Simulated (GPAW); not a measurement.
## How KMgF3 absorbs and reflects light

Aim: the dielectric function of KMgF3, and the optical constants that follow from it.

Program: GPAW 26.7.0. Level of theory: DFT, PBE, plane-wave PAW (GPAW data sets), scalar-relativistic, RPA, optical limit. Results are calculated unless marked as measured.

**1. Starting point**

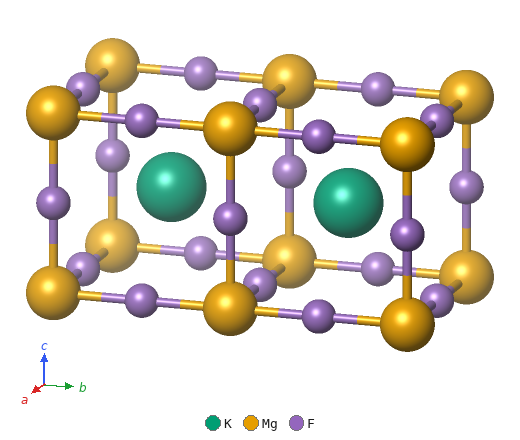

The starting structure, seen slightly off an axis (potassium teal, magnesium orange, fluorine purple). 1×2×1 cells are drawn. Some periodic images of atoms are drawn too.

**2. Ground state**

First the ground state: is it a metal or has it a gap?

This step: DFT, PBE, plane-wave PAW (GPAW data sets), scalar-relativistic, ground state (GPAW 26.7.0).

Contents of gs.py:

```python
from ase import Atoms
from ase.dft.bandgap import bandgap
from gpaw import GPAW, PW, FermiDirac

atoms = Atoms(['K', 'Mg', 'F', 'F', 'F'],
              cell=[[3.985900000000, 0.000000000000, 0.000000000000],
                    [0.000000000000, 3.985900000000, 0.000000000000],
                    [0.000000000000, 0.000000000000, 3.985900000000]],
              scaled_positions=[[0.500000000000, 0.500000000000, 0.500000000000],
                                [0.000000000000, 0.000000000000, 0.000000000000],
                                [0.000000000000, 0.000000000000, 0.500000000000],
                                [0.000000000000, 0.500000000000, 0.000000000000],
                                [0.500000000000, 0.000000000000, 0.000000000000]],
              pbc=[True, True, True])
atoms.calc = GPAW(mode=PW(500), xc='PBE', kpts={'size': (6, 6, 6), 'gamma': True},
                  occupations=FermiDirac(0.05), maxiter=150, txt='gs.txt')
print('energy (eV)', atoms.get_potential_energy())
print('Fermi level (eV)', atoms.calc.get_fermi_level())
print('valence electrons', atoms.calc.get_number_of_electrons())
print('gap (eV)', bandgap(atoms.calc, output=None)[0])
print('direct gap (eV)', bandgap(atoms.calc, direct=True, output=None)[0])
atoms.calc.write('gs.gpw')
```

Command:

```console
$ OMP_NUM_THREADS=1 python gs.py
```

Numbers of over 12 decimals in the logs are rounded to 6 here.

Output:

```text
__  _  _
 | _ |_)|_||  |
 |__||  | ||/\| - 26.7.0

Versions:
  Python: 3.12.14
  ASE:    3.29.0
  Numpy:  2.5.5
  Scipy:  1.18.1
  Libxc:  7.0.0

Input parameters:
  mode=PW(ecut=500.0),
  kpts=MonkhorstPack(size=(6, 6, 6), gamma=True),
  maxiter=150,
  occupations=Occupations(name='fermi-dirac', width=0.05, fixmagmom=False),
  xc=XC(name='PBE')

Diagonalizing LCAO Hamiltonian
Converting LCAO to pw mode
   .---------.
  /|         |
 * |         |
 | |         |
 | |   K     |
 F .---------.
 |F         /
 Mg---F----*

Atoms  # Å, Bohr magnetons
|   | symbol |        x |        y |        z |    initial magnetic moments |
| 0 |      K | 1.992950 | 1.992950 | 1.992950 | ( 0.0000,  0.0000,  0.0000) |
| 1 |     Mg | 0.000000 | 0.000000 | 0.000000 | ( 0.0000,  0.0000,  0.0000) |
| 2 |      F | 0.000000 | 0.000000 | 1.992950 | ( 0.0000,  0.0000,  0.0000) |
| 3 |      F | 0.000000 | 1.992950 | 0.000000 | ( 0.0000,  0.0000,  0.0000) |
| 4 |      F | 1.992950 | 0.000000 | 0.000000 | ( 0.0000,  0.0000,  0.0000) |

Unit cell  # Å
| periodic |        x |        y |        z |  lengths |    angles |
|      yes | 3.985900 | 0.000000 | 0.000000 | 3.985900 | 90.000000 |
|      yes | 0.000000 | 3.985900 | 0.000000 | 3.985900 | 90.000000 |
|      yes | 0.000000 | 0.000000 | 3.985900 | 3.985900 | 90.000000 |

Number of symmetries: 48
Symmetry operations  # r_c * U_cc + t_c -> r_c
|    | kind |            matrix            |
|  0 |  E   |  1, 0, 0,  0, 1, 0,  0, 0, 1 |
|  1 |  σ   |  1, 0, 0,  0, 1, 0,  0, 0,-1 |
|  2 |  σ   |  1, 0, 0,  0, 0, 1,  0, 1, 0 |
|  3 |  C4  |  1, 0, 0,  0, 0, 1,  0,-1, 0 |
|  4 |  C4  |  1, 0, 0,  0, 0,-1,  0, 1, 0 |
|  5 |  σ   |  1, 0, 0,  0, 0,-1,  0,-1, 0 |
|  6 |  σ   |  1, 0, 0,  0,-1, 0,  0, 0, 1 |
|  7 |  C2  |  1, 0, 0,  0,-1, 0,  0, 0,-1 |
|  8 |  σ   |  0, 1, 0,  1, 0, 0,  0, 0, 1 |
|  9 |  C2  |  0, 1, 0,  1, 0, 0,  0, 0,-1 |
| 10 |  C3  |  0, 1, 0,  0, 0, 1,  1, 0, 0 |
| 11 |  S6  |  0, 1, 0,  0, 0, 1, -1, 0, 0 |
| 12 |  S6  |  0, 1, 0,  0, 0,-1,  1, 0, 0 |
| 13 |  C3  |  0, 1, 0,  0, 0,-1, -1, 0, 0 |
| 14 |  C4  |  0, 1, 0, -1, 0, 0,  0, 0, 1 |
| 15 |  S4  |  0, 1, 0, -1, 0, 0,  0, 0,-1 |
| 16 |  C3  |  0, 0, 1,  1, 0, 0,  0, 1, 0 |
| 17 |  S6  |  0, 0, 1,  1, 0, 0,  0,-1, 0 |
| 18 |  σ   |  0, 0, 1,  0, 1, 0,  1, 0, 0 |
| 19 |  C4  |  0, 0, 1,  0, 1, 0, -1, 0, 0 |
| 20 |  C2  |  0, 0, 1,  0,-1, 0,  1, 0, 0 |
| 21 |  S4  |  0, 0, 1,  0,-1, 0, -1, 0, 0 |
| 22 |  S6  |  0, 0, 1, -1, 0, 0,  0, 1, 0 |
| 23 |  C3  |  0, 0, 1, -1, 0, 0,  0,-1, 0 |
| 24 |  S6  |  0, 0,-1,  1, 0, 0,  0, 1, 0 |
| 25 |  C3  |  0, 0,-1,  1, 0, 0,  0,-1, 0 |
| 26 |  C4  |  0, 0,-1,  0, 1, 0,  1, 0, 0 |
| 27 |  σ   |  0, 0,-1,  0, 1, 0, -1, 0, 0 |
| 28 |  S4  |  0, 0,-1,  0,-1, 0,  1, 0, 0 |
| 29 |  C2  |  0, 0,-1,  0,-1, 0, -1, 0, 0 |
| 30 |  C3  |  0, 0,-1, -1, 0, 0,  0, 1, 0 |
| 31 |  S6  |  0, 0,-1, -1, 0, 0,  0,-1, 0 |
| 32 |  C4  |  0,-1, 0,  1, 0, 0,  0, 0, 1 |
| 33 |  S4  |  0,-1, 0,  1, 0, 0,  0, 0,-1 |
| 34 |  S6  |  0,-1, 0,  0, 0, 1,  1, 0, 0 |
| 35 |  C3  |  0,-1, 0,  0, 0, 1, -1, 0, 0 |
| 36 |  C3  |  0,-1, 0,  0, 0,-1,  1, 0, 0 |
| 37 |  S6  |  0,-1, 0,  0, 0,-1, -1, 0, 0 |
| 38 |  σ   |  0,-1, 0, -1, 0, 0,  0, 0, 1 |
| 39 |  C2  |  0,-1, 0, -1, 0, 0,  0, 0,-1 |
| 40 |  σ   | -1, 0, 0,  0, 1, 0,  0, 0, 1 |
| 41 |  C2  | -1, 0, 0,  0, 1, 0,  0, 0,-1 |
| 42 |  C2  | -1, 0, 0,  0, 0, 1,  0, 1, 0 |
| 43 |  S4  | -1, 0, 0,  0, 0, 1,  0,-1, 0 |
| 44 |  S4  | -1, 0, 0,  0, 0,-1,  0, 1, 0 |
| 45 |  C2  | -1, 0, 0,  0, 0,-1,  0,-1, 0 |
| 46 |  C2  | -1, 0, 0,  0,-1, 0,  0, 0, 1 |
| 47 |  i   | -1, 0, 0,  0,-1, 0,  0, 0,-1 |

BZ-sampling:
  Number of BZ points: 216
  Number of IBZ points: 20

  Monkhorst-Pack size: [6, 6, 6]
  Monkhorst-Pack shift: [0.083333, 0.083333, 0.083333]

K-points  # in reciprocal-cell coordinates
|     |                                coordinates |     weight |
|   0 | (  0.00000000,   0.00000000,   0.00000000) | 0.00462963 |
|   1 | (  0.16666667,   0.00000000,   0.00000000) | 0.02777778 |
|   2 | (  0.16666667,   0.16666667,   0.00000000) | 0.05555556 |
|   3 | (  0.16666667,   0.16666667,   0.16666667) | 0.03703704 |
|   4 | (  0.33333333,   0.00000000,   0.00000000) | 0.02777778 |
|   5 | (  0.33333333,   0.16666667,   0.00000000) | 0.11111111 |
|   6 | (  0.33333333,   0.16666667,   0.16666667) | 0.11111111 |
|   7 | (  0.33333333,   0.33333333,   0.00000000) | 0.05555556 |
|   8 | (  0.33333333,   0.33333333,   0.16666667) | 0.11111111 |
|   9 | (  0.33333333,   0.33333333,   0.33333333) | 0.03703704 |
| ... |                                            |            |
|  19 | (  0.50000000,   0.50000000,   0.50000000) | 0.00462963 |

Plane wave coefficients: 1640
Cutoff: 500.0 eV

Spin-components: 1 (collinear spins)
Bands:           25
Projectors:      25
Spin-degeneracy: 2
Datatype:        complex128

Parallelization:
  kpt:    1
  domain: 1
  band:   1

Density:
  Valence electrons: 40.0
  Components: 1
  Grid points: [21 21 21]
  Charge: 0.0  # |e|

Potential:
  Grid points: [21 21 21]

species:
  K:
    name:    Potassium
    id:
    Z:       19.0
    valence: 9
    core:    10
    charge:  0.0  # [|e|]
    compensation charges:
      type: gauss
      rc: 0.35  # [Å]
      lmax: 2
    cutoffs:
      filter: 1.91  # [Å]
      core: 1.27  # [Å]
    projectors
    | kind |    occ | energy [eV] | rcut [Å] |
    |   3s |  2.000 |     -35.338 |    1.122 |
    |   4s |  1.000 |      -2.319 |    1.122 |
    |   3p |  6.000 |     -18.813 |    1.106 |
    |    p |        |       8.398 |    1.106 |
    |    d |        |       0.000 |    0.937 |

    Using partial waves for K as LCAO basis

  Mg:
    name:    Magnesium
    id:
    Z:       12.0
    valence: 10
    core:    2
    charge:  0.0  # [|e|]
    compensation charges:
      type: gauss
      rc: 0.33  # [Å]
      lmax: 2
    cutoffs:
      filter: 1.86  # [Å]
      core: 0.54  # [Å]
    projectors
    | kind |    occ | energy [eV] | rcut [Å] |
    |   2s |  2.000 |     -79.840 |    1.090 |
    |   3s |  2.000 |      -4.705 |    1.090 |
    |   2p |  6.000 |     -46.613 |    1.085 |
    |   3p |  0.000 |      -1.330 |    1.085 |
    |    d |        |       0.000 |    1.037 |

    Using partial waves for Mg as LCAO basis

  F:
    name:    Fluorine
    id:
    Z:       9.0
    valence: 7
    core:    2
    charge:  0.0  # [|e|]
    compensation charges:
      type: gauss
      rc: 0.20  # [Å]
      lmax: 2
    cutoffs:
      filter: 1.14  # [Å]
      core: 0.74  # [Å]
    projectors
    | kind |    occ | energy [eV] | rcut [Å] |
    |   2s |  2.000 |     -29.898 |    0.635 |
    |   2p |  5.000 |     -11.110 |    0.635 |
    |    s |        |      -2.687 |    0.635 |
    |    p |        |      16.102 |    0.635 |
    |    d |        |       0.000 |    0.635 |

    Using partial waves for F as LCAO basis

Reference energy: -29974.140463  # eV

eigensolver:
  PPCG
  Converge bands: occupied
  niter=2

density mixing:
  MSR1-Mixer
  Pratt-step length: 0.05
  Maximum mixing coefficient: 0.75
  Old densities: 10
  SVD Regularization: 0.005
  Good broyden scale: 1.0
  Trust region scale: 1.0
  Backstep threshold: 4.0
  History deletion threshold: 6.0
  Fourier metric: weight=20.0, sigma=0.015

occupation numbers:
  Fermi-Dirac:
    width: 0.0500  # eV

poisson solver:
  ecut: 4000.0  # eV

xc functional:
  name: PBE with 2 nearest neighbor stencil

convergence criteria:
- Maximum [total energy] change in last 3 cyles: 0.0005 eV / valence electron
- Maximum integral of absolute [dens]ity change: 0.0001 electrons / valence electron
- Maximum integral of absolute [eigenst]ate change: 4e-08 eV^2 / valence electron
maximum number of iterations: 150

SCF iterations
|iter     |      energy | eigst |  dens |
|iter:   1||  -25.455138 | -0.12 |       |
|iter:   2||  -25.121820 | -1.85 | -1.18 |
|iter:   3||  -24.159989 | -0.61 | -1.23 |
|iter:   4||  -24.184858 | -2.63 | -1.65 |
|iter:   5||  -24.196993 | -2.87 | -1.94 |
|iter:   6||  -24.197232c| -4.71 | -2.95 |
|iter:   7||  -24.197266c| -5.74 | -3.44 |
|iter:   8||  -24.197268c| -6.48 | -4.06c|
|iter:   9||  -24.197268c| -7.60c| -5.08c|

Converged in 9 steps
SCF loop duration: 10.836 s (1.204 s/step)
Energy contributions relative to reference atoms: (reference = -29974.140463)

Energy contributions:
  Kinetic:          25.474208
  Coulomb:         -22.487638
  Zero:             -0.004969
  External:          0.000000
  Xc:              -27.178869
  Entropy:          -0.000000
  Spinorbit:         0.000000
  ----------------------------
  Free energy:     -24.197268
  Extrapolated:    -24.197268

dipole moment: (-29.498095, -29.498095, -29.498095)  # |e|*Ang

Fermi level: 2.934
Eigenvalues  # (at kpt = [0.000, 0.000, 0.000])
| band index |      eig [eV] | occ [0-2] |
|          0 |       -70.315 |     2.000 |
|        ... |               |           |
|         12 |        -1.840 |     2.000 |
|         13 |        -1.840 |     2.000 |
|         14 |        -0.057 |     2.000 |
|         15 |        -0.057 |     2.000 |
|         16 |        -0.057 |     2.000 |
|         17 |         0.240 |     2.000 |
|         18 |         0.240 |     2.000 |
|         19 |         0.240 |     2.000 |
|         20 |         7.875 |     0.000 |
|         21 |        10.615 |     0.000 |
|         22 |        14.657 |     0.000 |
|         23 |        17.494 |     0.000 |
|         24 |        17.494 |     0.000 |

Gap: 7.318 eV
Transition (v -> c):
  (s=0, k=19, n=19, [0.50, 0.50, 0.50]) -> (s=0, k=0, n=20, [0.00, 0.00, 0.00])
Direct/indirect transitions are different
Direct gap: 7.635 eV
Transition at: (s=0, k=0, n=19, [0.00, 0.00, 0.00])

--- standard output ---
energy (eV) -24.197268
Fermi level (eV) 2.934204
valence electrons 40.0
gap (eV) 7.318192
direct gap (eV) 7.635153
```

Wall time 13 s (1 thread of Arm Neoverse V2, shared host); peak memory 0.16 GiB.

This step gave:

```
energy                 : -24.20 eV
Fermi energy           : 2.934 eV
gap on the k-mesh      : 7.318 eV
direct gap on the mesh : 7.635 eV
electrons              : 40
```

There is a gap, 7.32 eV on this mesh (points off the mesh can give less), so no carriers' term is needed.

**3. Bands for the response**

The response needs many more empty bands than the density does.

This step: DFT, PBE, plane-wave PAW (GPAW data sets), scalar-relativistic, bands at fixed density (GPAW 26.7.0).

Contents of nscf.py:

```python
from ase.dft.bandgap import bandgap
from gpaw import GPAW, FermiDirac

calc = GPAW('gs.gpw').fixed_density(kpts={'size': (8, 8, 8), 'gamma': True}, nbands=56, convergence={'bands': 50},
                                    occupations=FermiDirac(0.001), txt='nscf.txt')
print('gap (eV)', bandgap(calc, output=None)[0])
print('direct gap (eV)', bandgap(calc, direct=True, output=None)[0])
print('top band over the Fermi level (eV)', min(calc.get_eigenvalues(kpt=k)[49] for k in range(len(calc.get_ibz_k_points()))) - calc.get_fermi_level())
calc.write('full.gpw', mode='all')
```

Command:

```console
$ OMP_NUM_THREADS=1 python nscf.py
```

Output:

```text
Diagonalizing LCAO Hamiltonian
Converting LCAO to pw mode
convergence criteria:
- Maximum integral of absolute [eigenst]ate change: 4e-08 eV^2 / valence electron
maximum number of iterations: 150

SCF iterations
|iter     |      energy | eigst |  dens |
|iter:   1||             | +3.36 |       |
|iter:   2||             | +2.20 |       |
|iter:   3||             | +1.19 |       |
|iter:   4||             | +0.01 |       |
|iter:   5||             | -0.98 |       |
|iter:   6||             | -2.12 |       |
|iter:   7||             | -3.06 |       |
|iter:   8||             | -4.17 |       |
|iter:   9||             | -5.10 |       |
|iter:  10||             | -6.19 |       |
|iter:  11||             | -7.03 |       |
|iter:  12||             | -7.57c|       |
SCF steps: 12
  __  _  _
 | _ |_)|_||  |
 |__||  | ||/\| - 26.7.0

Versions:
  Python: 3.12.14
  ASE:    3.29.0
  Numpy:  2.5.5
  Scipy:  1.18.1
  Libxc:  7.0.0

Input parameters:
  mode=PW(ecut=500.0),
  convergence={'bands': 50},
  gpts=array([21, 21, 21]),
  kpts=MonkhorstPack(size=(8, 8, 8), gamma=True),
  maxiter=150,
  nbands=56,
  occupations=Occupations(name='fermi-dirac', width=0.001, fixmagmom=False),
  parallel={},
  xc=XC(name='PBE')

--- standard output ---
gap (eV) 7.316808
direct gap (eV) 7.635153
top band over the Fermi level (eV) 29.237597
```

It took 55 s on 1 thread; peak memory 0.22 GiB.

This step gave:

| Quantity | Value |
| --- | --- |
| gap on the k-mesh | 7.317 eV |

[end of part 1 of 2]

[Machine, clock and banner lines and Python warnings are left out of the logs.]

[Logs are printed without paths, hosts, clocks, repeated set-up lines and the standing remarks that a program may print on its own settings, such as how far it seeks lower states.]

[Hosts, paths, dates, database ids (printed as entryN), source tags and the programs' standing remarks are cut or masked in the printed files.]
